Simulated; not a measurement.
A series of calculations on WH4O3ClF3

Part 1: Relaxation

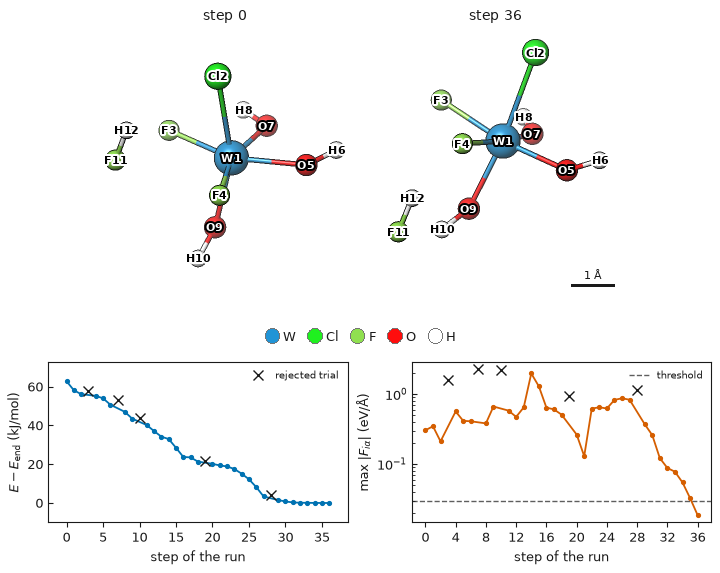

First and last geometry of a relaxation of WH$_{4}$O$_{3}$ClF$_{3}$, with the history of the run. A ball-and-stick model, seen at a tilt.

The run was meant to prepare an end point of a later path (reaction) calculation, from a guessed geometry; whether the relaxed structure still is that end point isn't judged here.

All numbers below come from RHF/def2-SVP. (no spin polarisation; force threshold 0.03 eV/Å; at most 50 steps)

### Did the run converge, and what did it change?

It converged. The atom that moves furthest after the best rigid fit is F11 (1.75 Å). By element the largest moves are F 1.75 Å, H 1.65 Å, Cl 1.49 Å, O 0.62 Å, W 0.46 Å. Near-neighbour distances that change, for instance: W1–F11 3.059 → 3.757 Å, W1–O7 1.893 → 1.825 Å, W1–F4 1.875 → 1.913 Å, W1–O9 1.839 → 1.825 Å. Among the angles between lasting bonds that change: F3–W1–F4 118.4° → 84.8°, W1–O7–H8 117.7° → 139.5°, W1–O5–H6 124.9° → 142.7°. Over 31 accepted moves (36 points after the start) the energy falls by 62.8 kJ/mol. Largest force component: 0.3 eV/Å at the start, 0.019 eV/Å at the end. The line search rejected the trial steps at points 3, 7, 10, 19, 28 of the run, counted from 0. Cost: 81 s on 4 threads of Arm Neoverse V2 (shared host), peak memory 0.48 GiB.

Limits of the set-up: the start holds two separate molecules, 2.6 Å apart at their closest, whose relative position is a soft coordinate and is computed without a dispersion correction; Hartree-Fock leaves out electron correlation.

Part 2: Relaxation

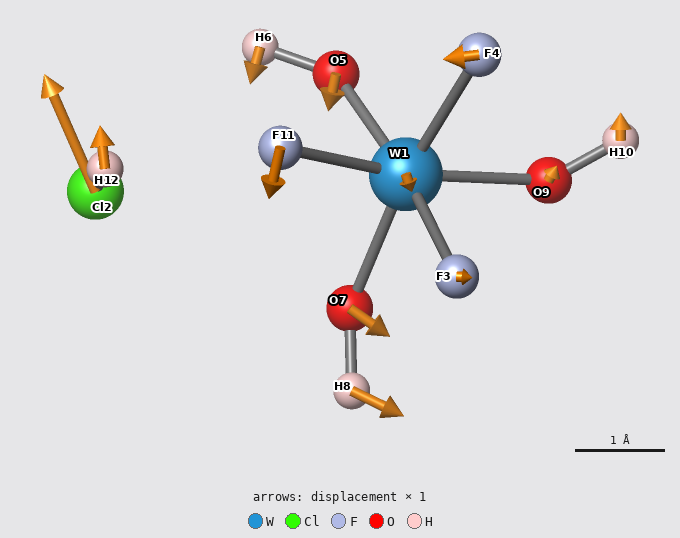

This is a relaxation of WH$_{4}$O$_{3}$ClF$_{3}$. The starting structure is drawn; orange arrows show the displacements, at their true length. The two geometries are superimposed by the best rigid fit.

A ball-and-stick model, seen face on.

The run was meant to prepare an end point of a later path (reaction) calculation, from a guessed geometry; whether the relaxed structure still is that end point isn't judged here.

These are results of RHF/def2-SVP, not measurements. Set-up: no spin polarisation; force threshold 0.03 eV/Å; at most 50 steps.

Question: Atoms of which element are displaced furthest, and by how much?

Answer: Chlorine: up to 1.49 Å, against 0.66 Å for hydrogen.

Question: What happened in the run?

Answer: Cl2 moves most after the best rigid fit: 1.49 Å. Largest moves by element: Cl 1.49 Å, H 0.66 Å, F 0.65 Å, O 0.56 Å, W 0.22 Å. Near-neighbour distances that change, for instance: Cl2–H12 1.320 → 1.279 Å, W1–F11 1.866 → 1.892 Å, W1–O9 1.845 → 1.835 Å, W1–F3 1.878 → 1.872 Å. Bond angles that change, for instance: W1–O9–H10 131.4° → 137.7°, O7–W1–F11 98.2° → 93.8°, O9–W1–F11 167.2° → 170.8°. Over 14 accepted moves (16 points after the start) the energy falls by 34.5 kJ/mol. Largest force component: 1.2 eV/Å at the start, 0.019 eV/Å at the end. The line search rejected the trial steps at points 9, 14 of the run, counted from 0. Cost: 38 s on 4 threads of Arm Neoverse V2 (shared host), peak memory 0.48 GiB.

Limits of the set-up: Hartree-Fock leaves out electron correlation.

Part 3: Path

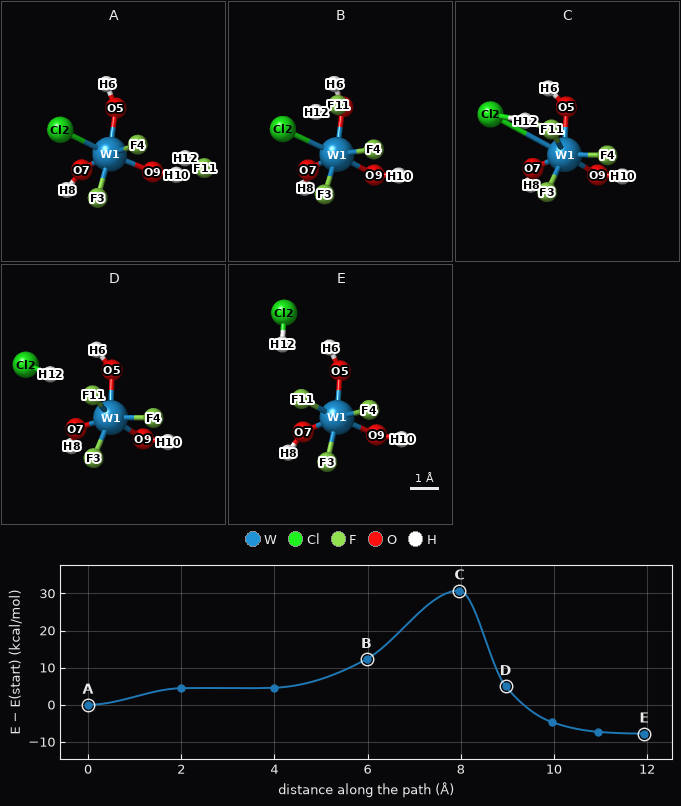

A nudged-elastic-band calculation for WH₄O₃ClF₃. Images are numbered from 0 (start) to 8 (end). Frames A to E are images 0, 3, 4, 5, 8. The picture is a ball-and-stick view, seen at a tilt.

Theory: RHF/def2-SVP. Settings: 7 movable images; climbing image; force threshold 0.03 eV/Å; iteration limit 60; starting path through a guess of the saddle point.

> What happens along the path, and what is the barrier?

Breaking: F11–H12 (0.91 → 1.03 at the top → 2.14 Å), W1–Cl2 (2.38 → 3.16 at the top → 4.41 Å). Forming: Cl2–H12 (4.72 → 1.67 at the top → 1.28 Å), W1–F11 (3.76 → 2.18 at the top → 1.89 Å). The highest point, image 4, lies 30.8 kcal/mol above the start and 38.5 kcal/mol above the end; the end is at −7.8 kcal/mol relative to the start. The band is converged. At the top, the vibrational analysis gives one imaginary mode (253i cm⁻¹), as a transition state must have.

Limits of the set-up: Hartree-Fock leaves out electron correlation.
